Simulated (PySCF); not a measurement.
**Core-level calculation, with input and output: C3H7FSi**

C3H7FSi, computed with delta-SCF UKS HF, pcX-2 on the ionised atom, pcseg-1 elsewhere, spin-free X2C (PySCF 2.14.0).

The run did not end well.

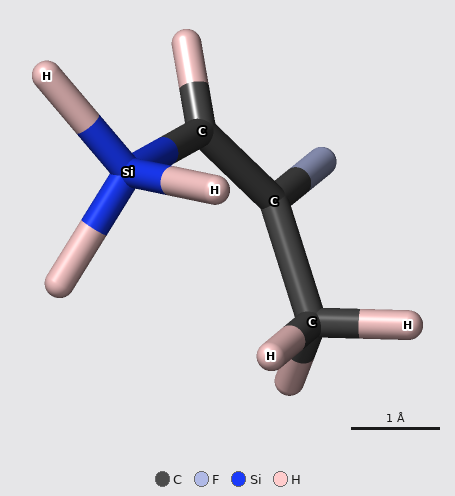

**Figure 1.** The structure as given in the input (stick view, seen at a tilt). Bond lengths as drawn: C–C 1.34 to 1.49 Å, C–F 1.34 Å, C–H 1.10 Å, C–Si 1.86 Å and H–Si 1.49 to 1.50 Å.

Input:
```
{"job": {"kind": "xps", "xc": "HF"}, "charge": 0, "multiplicity": 1}
C      1.298805    -0.986385     0.368412
C      1.014619     0.463655     0.219109
F      2.107842     1.199341     0.456032
C     -0.135010     1.066542    -0.101220
Si    -1.740570     0.189843    -0.453690
H      2.116213    -1.280668    -0.308611
H      1.634930    -1.199977     1.395628
H      0.417098    -1.601875     0.149249
H     -0.102567     2.160789    -0.144178
H     -2.751267     1.195641    -0.895141
H     -2.270285    -0.515524     0.756630
H     -1.584863    -0.837790    -1.531413
```

The first line tells a small driver script what to run in PySCF; the rest is the geometry in Å.

Run on 1 CPU thread, shared host.

Launch command:
```bash
OMP_NUM_THREADS=1 python <driver script> task.json out
```

Log:
```
ground state, core basis on atom 0 (C), 140 functions
  cycle   1  E = -506.55281011  |g| = 5.48e-01
  cycle   2  E = -506.62319805  |g| = 2.92e-01
  cycle   3  E = -506.64014931  |g| = 6.61e-02
  cycle   4  E = -506.64175373  |g| = 1.14e-02
  cycle   5  E = -506.64181249  |g| = 3.72e-03
  cycle   6  E = -506.64182018  |g| = 1.31e-03
  cycle   7  E = -506.64182151  |g| = 5.41e-04
  cycle   8  E = -506.64182167  |g| = 1.73e-04
  E(ground) = -506.64182167 Eh
hole in C 1s of atom 0
  cycle   1  E = -495.38564251  |g| = 1.49e+00
  cycle   2  E = -495.75489200  |g| = 7.25e-01
[... 345 cycles left out ...]
  cycle  10  E = -438.81349788  |g| = 3.69e-04
  E(ion) = -438.81349788 Eh   <S^2> = 0.7550   hole on atom = 1.000   binding energy = 1847.543 eV
hole in Si 2p of atom 4
  cycle   1  E = -502.47717797  |g| = 1.20e+00
  cycle   2  E = -502.76512413  |g| = 3.94e-01
  cycle   3  E = -502.79375790  |g| = 3.80e-02
  cycle   4  E = -502.79452733  |g| = 1.99e-02
  cycle   5  E = -502.79477720  |g| = 6.97e-03
  cycle   6  E = -502.79487289  |g| = 3.84e-03
  cycle   7  E = -502.79490704  |g| = 1.73e-03
  cycle   8  E = -502.79491486  |g| = 7.84e-04
  cycle   9  E = -502.79491641  |g| = 4.00e-04
  E(ion) = -502.79491641 Eh   <S^2> = 0.7613   hole on atom = 1.002   binding energy = 106.520 eV
  2p3/2 = 106.316 eV   2p1/2 = 106.910 eV
```

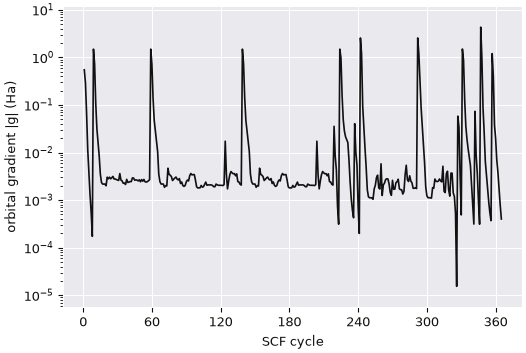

**Figure 2.** Convergence of the self-consistent field: orbital gradient |g| against the SCF cycle. All cycles printed in the log are drawn one after another.

Outcome:

```csv
quantity,value
outcome,not converged
wall time,76 s
peak memory,0.55 GiB
```

The run did not converge. At least one of its steps failed, so the values that rest on that step are not results. The core-hole state is spin-contaminated. Checks after the run noted: C1s on atom 0: valence filled by overlap, may be an excited ion; C1s on atom 0: not converged or hole moved.

Hardware: one thread of Arm Neoverse V1. The machine was shared with other jobs.
